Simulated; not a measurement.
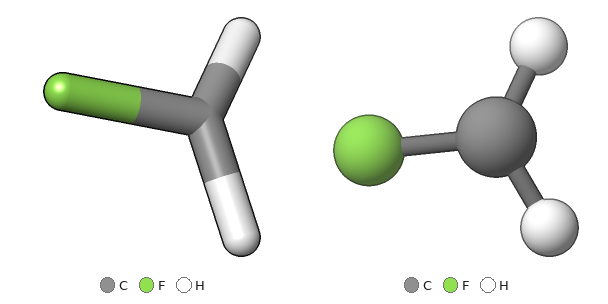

Two views of one molecule.

Charge 0, doublet. Computed geometry: PBE0-D4/def2-TZVP optimisation. No frequency run is at hand to confirm it as a minimum.

Describe the molecule.

The molecule is CH₂F. SMILES: `[CH2]F`. Among its groups: C–F bond. It is an open-shell species.

More results for the same structure follow; atom numbers are the same in all pictures, views and colours differ.

## Electronic properties

No frequency run is at hand to confirm it as a minimum. Properties computed with UKS r2SCAN-D4/def2-TZVPP.

**Give the ⟨S²⟩ of the determinant at this level.**

0.756.

## Dipole moment

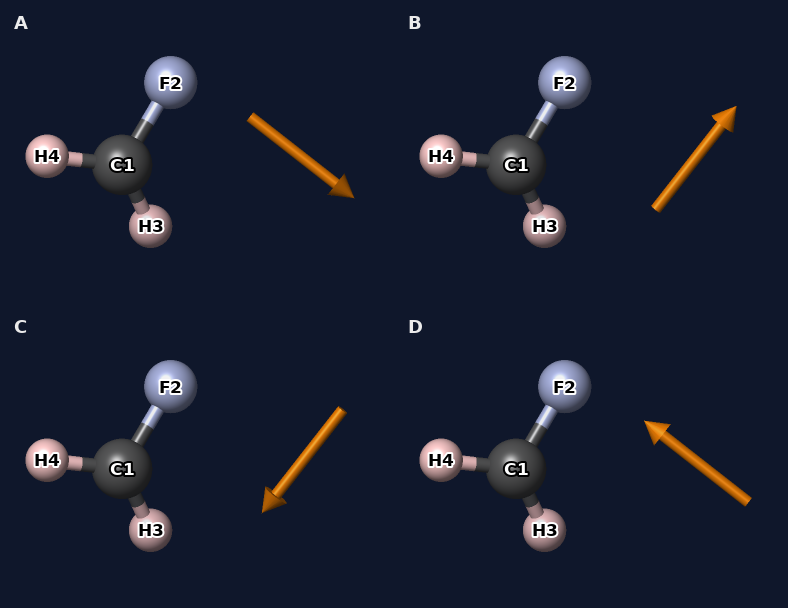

The same molecule four times, each with an arrow. No frequency run is at hand to confirm it as a minimum. Properties computed with UKS PBE0-D4/def2-TZVP.

**Which arrow points along the dipole moment, from the negative to the positive end?**

C. The dipole moment is 1.30 D; it points from the side of F2 to the side of H3, H4 (the outermost atoms at the two ends).

## Charges

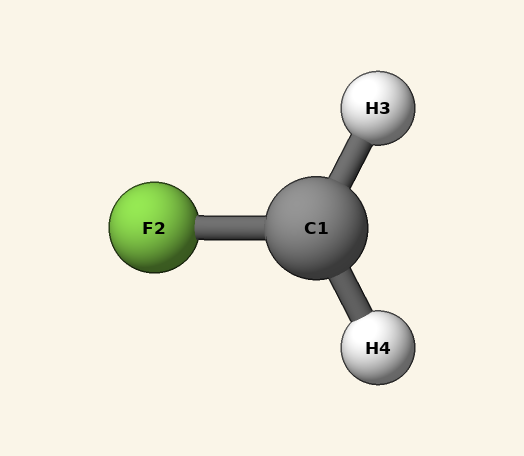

The questions are on Mulliken charges. No frequency run is at hand to confirm it as a minimum. Properties computed with UKS PBE0-D4/def2-TZVP.

List the Mulliken charges.

```
atom  value (e)
  C1      −0.09
  F2      −0.17
  H3       0.13
  H4       0.13
```

Mulliken values depend strongly on the basis set and can even reverse the polarity of a bond.

Wall times with 4 atoms in the input: r2SCAN-D4/def2-TZVPP, 1.5 s; PBE0-D4/def2-TZVP relaxation, 3.9 s. They ran on 2 threads of Arm Neoverse V2. Launch command: `dft run in.yaml --threads 2 --pin off --events-out ev --progress --plain --max-ram 4352MiB`. This isn't a like-for-like benchmark. The hosts were shared with other jobs. The program was a development build.
